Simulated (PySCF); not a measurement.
**C6H10 (2-hexyne) at 6 levels**

Wanted: a comparison of 6 runs (B3LYP/6-31G*, BLYP/6-31G*, M06-L/6-31G*, PBE/6-31G*, PBE0/6-31G*, SVWN5/6-31G*) of C6H10 (2-hexyne). The job is set up through a Python script.

The calculation is run with PySCF 2.14.0.

## Step 1: The molecule

C6H10: 16 atoms, total charge 0, spin state singlet. As SMILES, `CC#CCCC`. The coordinates come from a GFN2-xTB relaxation. This is one conformer, not always the lowest.

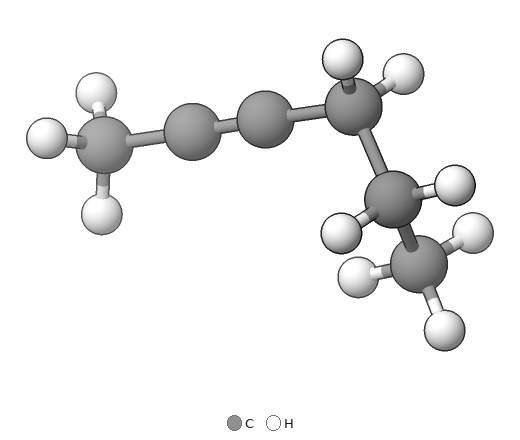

The structure, seen from a chosen angle (carbon grey, hydrogen white).

## Step 2: The energy at B3LYP/6-31G(d) (spherical functions) (run 1)

Input file calc.py:

```python
from pyscf import gto, dft

molecule = gto.M(
    atom='''
C       -0.808860      -2.419290      -1.757780
C       -0.328030      -1.583940      -0.677090
C        0.062580      -0.907440       0.231470
C        0.551730      -0.065710       1.307720
C        0.949250       1.326020       0.803220
C       -0.253830       2.101690       0.282390
H       -1.558820      -3.117370      -1.385490
H       -1.257830      -1.802940      -2.536910
H        0.016590      -2.985770      -2.189010
H        1.417910      -0.552090       1.767300
H       -0.228630       0.028810       2.069350
H        1.415880       1.879040       1.622170
H        1.687500       1.219150       0.005200
H       -0.979970       2.260550       1.077470
H       -0.738170       1.547300      -0.518250
H        0.052690       3.071960      -0.101770
''',
    basis='6-31g*',
    spin=0,
    max_memory=1860,
    verbose=3,
)

mf = dft.RKS(molecule, xc='b3lyp')
mf.grids.level = 5
mf.conv_tol = 1e-10
mf.kernel()
if not mf.converged:
    mf = mf.newton().run(mf.mo_coeff, mf.mo_occ)

energy = mf.e_tot
print(f'total energy: {energy:.8f} hartree')
```

Run with:

```console
OMP_NUM_THREADS=1 python calc.py
```

The log of the run:

```text
converged SCF energy = -234.599946307315
total energy: -234.59994631 hartree
```

It took 41 s on 1 thread of Intel Xeon at 2.70GHz, shared host; peak memory 0.56 GiB.

## Step 3: A single-point energy at BLYP/6-31G(d) (spherical functions) (run 2)

Input file job.py:

```python
from pyscf import gto, dft

mol = gto.M(
    atom='''
C   -0.808860  -2.419290  -1.757780
C   -0.328030  -1.583940  -0.677090
C    0.062580  -0.907440   0.231470
C    0.551730  -0.065710   1.307720
C    0.949250   1.326020   0.803220
C   -0.253830   2.101690   0.282390
H   -1.558820  -3.117370  -1.385490
H   -1.257830  -1.802940  -2.536910
H    0.016590  -2.985770  -2.189010
H    1.417910  -0.552090   1.767300
H   -0.228630   0.028810   2.069350
H    1.415880   1.879040   1.622170
H    1.687500   1.219150   0.005200
H   -0.979970   2.260550   1.077470
H   -0.738170   1.547300  -0.518250
H    0.052690   3.071960  -0.101770
''',
    basis='6-31g*',
    verbose=4,
    charge=0,
    max_memory=1860,
)

mf = dft.RKS(mol)
mf.xc = 'blyp'
mf.grids.level = 5
mf.conv_tol = 1e-10
mf.kernel()
if not mf.converged:
    mf = mf.newton().run(mf.mo_coeff, mf.mo_occ)

energy = mf.e_tot
print(f'total energy: {energy:.8f} hartree')
```

Run with:

```console
OMP_NUM_THREADS=1 python job.py
```

The log of the run:

```text
PySCF version 2.14.0

[... 88 lines left out ...]
converged SCF energy = -234.450781563695
total energy: -234.45078156 hartree
```

Run time: 45 s. Hardware: 1 thread of Intel Xeon at 2.70GHz, shared host; peak memory 0.55 GiB.

Runs 3 to 5 aren't shown in full; the table further down has their settings and results.

## Step 4: A single-point energy at SVWN5/6-31G(d) (spherical functions) (run 6)

Input file calc.py:

```python
# CC#CCCC
from pyscf import gto, dft

mol = gto.M(
    atom='''
C     -1.528524    -4.571796    -3.321723
C     -0.619887    -2.993213    -1.279515
C      0.118259    -1.714813     0.437415
C      1.042619    -0.124174     2.471233
C      1.793823     2.505815     1.517866
C     -0.479669     3.971618     0.533640
H     -2.945743    -5.890976    -2.618197
H     -2.376954    -3.407063    -4.794065
H      0.031351    -5.642288    -4.136629
H      2.679462    -1.043299     3.339713
H     -0.432048     0.054443     3.910505
H      2.675625     3.550871     3.065457
H      3.188913     2.303860     0.009827
H     -1.851875     4.271820     2.036123
H     -1.394939     2.923973    -0.979351
H      0.099570     5.805163    -0.192317
''',
    charge=0,
    unit='bohr',
    verbose=3,
    max_memory=1860,
    basis='6-31g*',
)

calc0 = dft.RKS(mol)
calc0.xc = 'svwn'
calc0.conv_tol = 1e-10
calc0.grids.level = 5
calc0.kernel()
if not calc0.converged:
    calc0 = calc0.newton().run(calc0.mo_coeff, calc0.mo_occ)

energy = calc0.e_tot
print('E(%s) = %.9f' % ('SVWN5', energy))
```

Run with:

```console
OMP_NUM_THREADS=1 python calc.py
```

The log of the run:

```text
converged SCF energy = -232.356764041052
E(SVWN5) = -232.356764041
```

Wall time 26 s (1 thread of Intel Xeon at 2.70GHz, shared host); peak memory 0.38 GiB.

## Step 5: The series

```
run                               level  energy (Eh)  dipole moment (D)  HOMO energy (eV)  LUMO energy (eV)  wall time
  1  B3LYP/6-31G* (spherical functions)  -234.599946               0.14             -6.52              1.79       41 s
  2   BLYP/6-31G* (spherical functions)  -234.450782               0.15             -5.32              1.16       45 s
  3  M06-L/6-31G* (spherical functions)  -234.557243               0.14             -5.81              1.29       83 s
  4    PBE/6-31G* (spherical functions)  -234.257609               0.15             -5.52              1.01       42 s
  5   PBE0/6-31G* (spherical functions)  -234.302431               0.14             -6.81              2.00       47 s
  6  SVWN5/6-31G* (spherical functions)  -232.356764               0.18             -5.62              0.83       26 s
```

## Step 6: Results

| quantity | value |
| --- | --- |
| run 6: total energy | -232.35676 Eh |
| run 6: dipole moment | 0.18 D |
| run 6: HOMO energy | -5.62 eV |
| run 6: LUMO energy | 0.83 eV |
| run 6: HOMO–LUMO gap | 6.45 eV |

**Reading.** The dipole moment (its size) runs from 0.14 D (M06-L/6-31G*) to 0.18 D (SVWN5/6-31G*). The HOMO–LUMO gap runs from 6.45 eV (SVWN5/6-31G*) to 8.82 eV (PBE0/6-31G*). Totals of different functionals can't be ranked against each other. All runs together took 4.7 min, the longest 83 s.
